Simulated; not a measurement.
# Relaxation around Au on the C site in C

Au on the C site in C, a crystal with space group Fd3̄m: charge state −1, in a supercell of 128 atoms whose total spin moment was set to 2 μB. The atoms were relaxed with PBEsol.

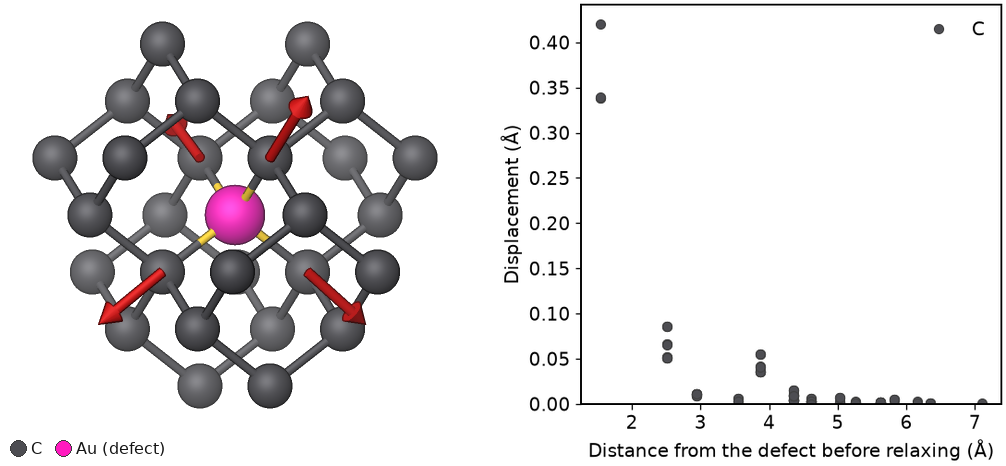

Left: the surroundings of the defect before relaxing, with arrows 4 times as long as the displacements. Right: how far each other atom moves.

The nearest neighbours of the Au atom are four C. Their distance from it grows from 1.54 to 1.90 Å on average. The largest displacement of another atom is 0.42 Å; beyond 5.0 Å, half the shortest distance between a defect and its periodic image, no atom moves by more than 0.01 Å.

Cost of the run (relaxation of atoms, PBEsol, spin-polarised, AuC127, 128 atoms, charge -1, k-mesh 1×1×1, cutoff 420 eV): 2.9 min of wall time on 4 threads of Intel Xeon Platinum 8488C (Sapphire Rapids), shared host.
